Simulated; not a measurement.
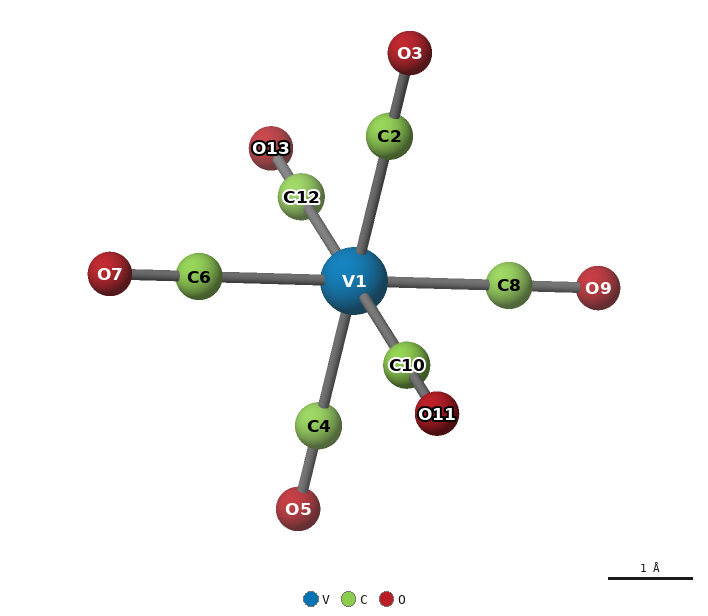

The species is neutral and a spin doublet. Geometry: a fixed input geometry, not necessarily a minimum. Other spin states may lie lower. Basis: def2-SVP on C, O; pcseg-2 on V. Computed at fixed atoms with the program. R, U and RO name restricted, unrestricted and restricted open-shell orbitals; core potentials come with def2 and Stuttgart sets past Kr, some runs use density fitting (about 1 meV), and each entry rests on the lowest determinant that the runs found.

```xyz
13
charge 0, multiplicity 2
V     0.0000    0.0000    0.0000
C     0.0000    0.0000    2.0000
O     0.0000    0.0000    3.1500
C     0.0000    0.0000   -2.0000
O     0.0000    0.0000   -3.1500
C     2.0000    0.0000    0.0000
O     3.1500    0.0000    0.0000
C    -2.0000    0.0000    0.0000
O    -3.1500    0.0000    0.0000
C     0.0000    2.0000    0.0000
O     0.0000    3.1500    0.0000
C     0.0000   -2.0000    0.0000
O     0.0000   -3.1500    0.0000
```

Give total energies (hartree) and ⟨S²⟩ of the determinant for RO-PBE0; ROHF; U-PBE0; U-ωB97X; UHF.

| method | energy (Eh) | ⟨S²⟩ |
| --- | --- | --- |
| ROHF | -1618.7060 | 0.75 |
| UHF | -1618.7194 | 1.32 |
| RO-PBE0 | -1622.5983 | 0.75 |
| U-PBE0 | -1622.5993 | 0.76 |
| U-ωB97X | -1623.3505 | 0.76 |
